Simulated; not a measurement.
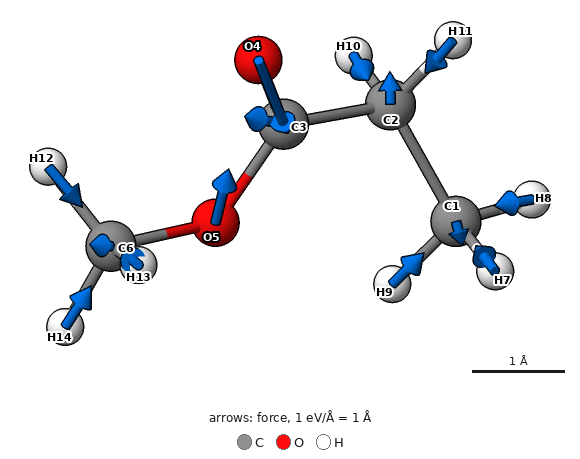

Starting geometry of C$_{4}$H$_{8}$O$_{2}$ with the computed forces as blue arrows. A ball-and-stick model, seen at a tilt.

The start comes from PBE-D4/def2-SVP.

These are results of an electronic-structure code, RKS PBE0-D4/def2-TZVP, not measurements. Settings: force threshold 0.005 eV/Å; at most 150 steps.

> Is this structure relaxed? If not, where do the atoms go?

It isn't relaxed: the largest force vector, on O4, is 1.42 eV/Å. The final displacements have little in common with the starting forces (cosine between the two patterns 0.20). Over 36 accepted moves (44 points after the start) the energy falls by 1.68 kcal/mol. The largest force component goes from 1.2 to 0.0034 eV/Å. The line search rejected the trial steps at points 11, 16, 17, 23, 29, 34, 37, 41 of the run, counted from 0. The forces were under the threshold at step 18 (counted from 0), but the run went on from there. The largest move after the best rigid fit is that of O4, 0.69 Å. Largest moves by element: O 0.69 Å, H 0.57 Å, C 0.18 Å. Among the contacts that change: C3–O5 1.361 → 1.342 Å, C1–H7 1.109 → 1.092 Å, C2–C3 1.518 → 1.502 Å, C3–O4 1.216 → 1.202 Å. Among the angles between lasting bonds that change: C1–C2–C3 115.2° → 110.8°, C3–C2–H10 106.5° → 109.2°, H10–C2–H11 106.3° → 108.9°. Among other motions, groups turn about C2–C3 by about 45°.

Time and hardware: the PBE0-D4/def2-TZVP relaxation behind this (14 atoms in its input) took 85 s on one NVIDIA H100 GPU, with 2 threads of AMD EPYC 7R13. Command: `dft run in.yaml --threads 2 --pin off --events-out ev --progress --plain --max-ram 20480MiB --backend cuda --devices 0, --max-vram 18GiB`. The host and GPU were shared with other jobs. The program was a development build.
